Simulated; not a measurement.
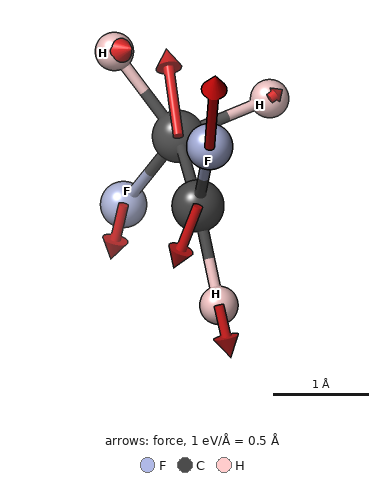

Starting geometry of C2H3F2 (multiplicity 2) with the computed forces as red arrows. The picture is a ball-and-stick view, seen from a free direction.

The run was meant to prepare an end point of a later path (torsion) calculation, from a guessed geometry; whether the relaxed structure still is that end point isn't judged here.

Level of theory: UKS PBE-D4/def2-SVP. Settings: collinear spin; force threshold 0.015 eV/Å; at most 40 steps.

> What follows when this structure is relaxed?

It isn't relaxed: the largest force vector, on an F atom, is 2.41 eV/Å. The final displacements have little in common with the starting forces (cosine between the two patterns −0.17). The atom that moves furthest after the best rigid fit is an F atom (0.81 Å). Largest moves by element: F 0.81 Å, H 0.60 Å, C 0.19 Å. Some distances before and after: C–F 1.362 → 1.409 Å, C–F 1.295 → 1.341 Å, C–C 1.442 → 1.473 Å, C–H 1.072 → 1.103 Å. Bond angles that change, for instance: F–C–H 104.0° → 108.0°, C–C–H 113.6° → 109.7°, H–C–H 105.7° → 109.1°. Over 15 accepted moves (16 points after the start) the energy falls by 7.24 kcal/mol. The largest force component goes from 2.1 to 0.012 eV/Å. The line search rejected the trial step at point 6 of the run, counted from 0. Cost: 28 s on 1 thread of Intel(R) Xeon(R) Platinum 8559C (Emerald Rapids) (shared host), peak memory 0.14 GiB.
